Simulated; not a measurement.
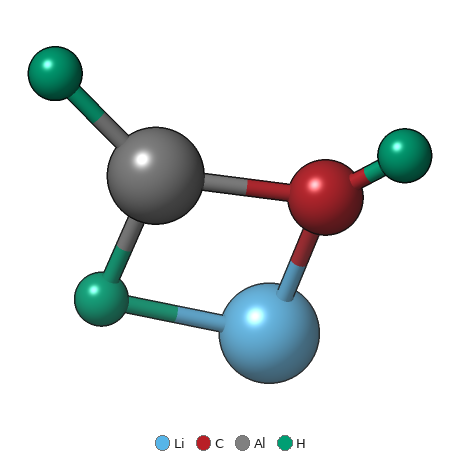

A ball-and-stick model of a molecule. Every bond is drawn as one stick, whatever its order.

Charge 0, doublet.

Give the formula.

CH₃AlLi, 6 atoms: 1 carbon, 3 hydrogen, 1 aluminium and 1 lithium.

How many atoms are distinct by symmetry?

6: 1 Li, 1 C, 1 Al, 1 H, 1 H, 1 H.

Which point group does it belong to?

C1.

The parts below concern this one geometry. Atoms keep their numbers from picture to picture. Computed geometry: PBE0-D4/def2-TZVP optimisation. No frequency run is at hand to confirm it as a minimum.

## Electronic properties

No frequency run is at hand to confirm it as a minimum. Method: UKS ωB97M-V/def2-TZVPP.

What is the ⟨S²⟩ of the determinant?

0.753.

## Dipole moment

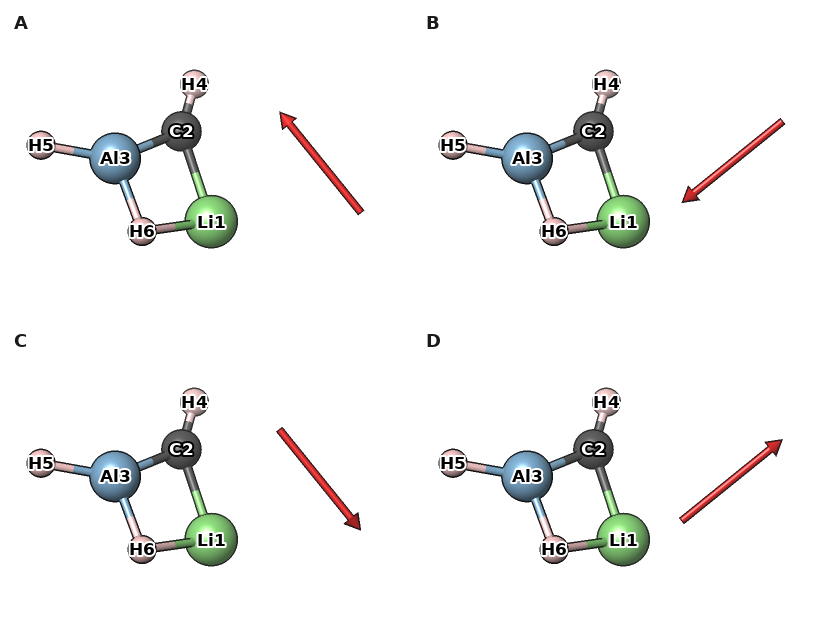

The same molecule four times, each with an arrow. No frequency run is at hand to confirm it as a minimum. Method: UKS PBE0-D4/def2-TZVP.

Which arrow points along the dipole moment, from the negative to the positive end?

C. The dipole moment is 3.86 D; it points from the side of H5 to the side of Li1 (the outermost atoms at the two ends).

## Charges

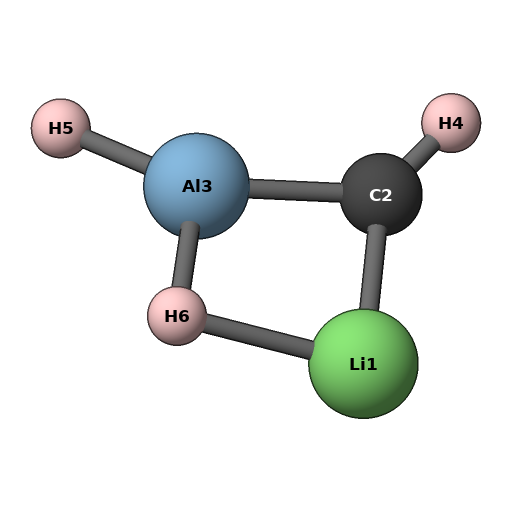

The questions are on Mulliken charges. No frequency run is at hand to confirm it as a minimum. Properties computed with UKS PBE0-D4/def2-TZVP.

List the Mulliken charges.

```
atom  value (e)
 Li1       0.70
  C2      −0.77
 Al3       0.31
  H4       0.13
  H5      −0.11
  H6      −0.25
```

Mulliken values depend strongly on the basis set and can even reverse the polarity of a bond.

Wall-clock times with 6 atoms in the input: wB97M-V/def2-TZVPP, 20 s; PBE0-D4/def2-TZVP, 22 s. They ran on 2 threads of Arm Neoverse V2. Launch command: `dft run in.yaml --threads 2 --pin off --events-out ev --progress --plain --max-ram 4352MiB`. Each time covers all that its run computed. The hosts were shared, and the program was a development build.
